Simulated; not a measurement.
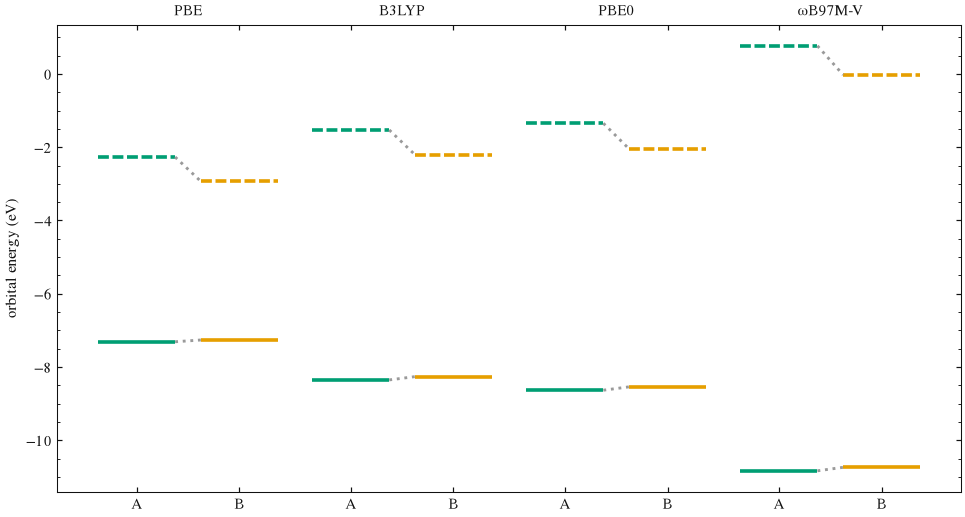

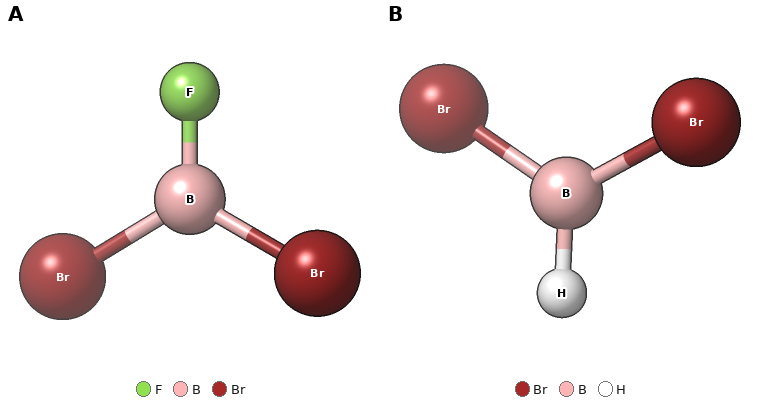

One change: A, BBr₂F (SMILES FB(Br)Br), becomes B, BHBr₂ (SMILES BrBBr). F on B is replaced by H. HOMO (solid) and LUMO (dashed) computed in def2-TZVPP at PBE0-D4/def2-TZVP geometries, both minima by their frequencies, gas phase. Empty levels above zero depend strongly on the basis.

### What does the change do to HOMO and LUMO?

PBE: the HOMO rises by 0.05 eV, the LUMO falls by 0.66 eV, and the separation goes from 5.04 to 4.33 eV. B3LYP: the HOMO rises by 0.09 eV, the LUMO falls by 0.68 eV, and the separation goes from 6.82 to 6.06 eV. PBE0: the HOMO rises by 0.09 eV, the LUMO falls by 0.70 eV, and the separation goes from 7.29 to 6.50 eV. ωB97M-V: the HOMO rises by 0.10 eV, the LUMO falls by 0.79 eV, and the separation goes from 11.60 to 10.71 eV.

### Do the functionals agree on the effect?

They agree on the direction for both levels; the HOMO shift lies between 0.05 and 0.10 eV and the LUMO shift between −0.79 and −0.66 eV, while the separations themselves differ by up to 6.6 eV between functionals.
